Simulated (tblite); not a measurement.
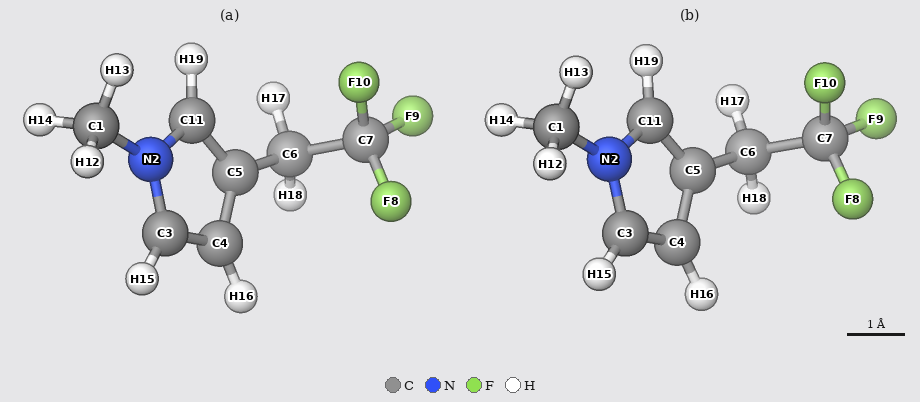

The structure of C$_{7}$H$_{8}$F$_{3}$N before (left) and after (right) a relaxation, at one scale.

The picture is a ball-and-stick view, seen from a free direction.

Theory: GFN2-xTB geometry optimisation, gas phase (tblite). 

Q: Summarise the run.

A: Over 40 geometry steps the energy falls by 0.453 eV. H18 moves most after the best rigid fit: 0.14 Å. Largest moves by element: H 0.14 Å, F 0.11 Å, C 0.06 Å, N 0.03 Å. Near-neighbour distances that change, for instance: C6–H17 1.137 → 1.091 Å, C7–F10 1.383 → 1.342 Å, C1–N2 1.475 → 1.435 Å, C7–F8 1.371 → 1.340 Å. Bond angles that change, for instance: F8–C7–F9 114.1° → 106.2°, C7–C6–H18 114.7° → 107.4°, N2–C3–H15 128.1° → 121.3°.

The GFN2-xTB geometry optimisation behind this (19 atoms in its input) needed 0.54 s on one thread of Intel Xeon Platinum 8259CL, with a peak memory of 0.18 GiB. The host was shared, so the time is rough.
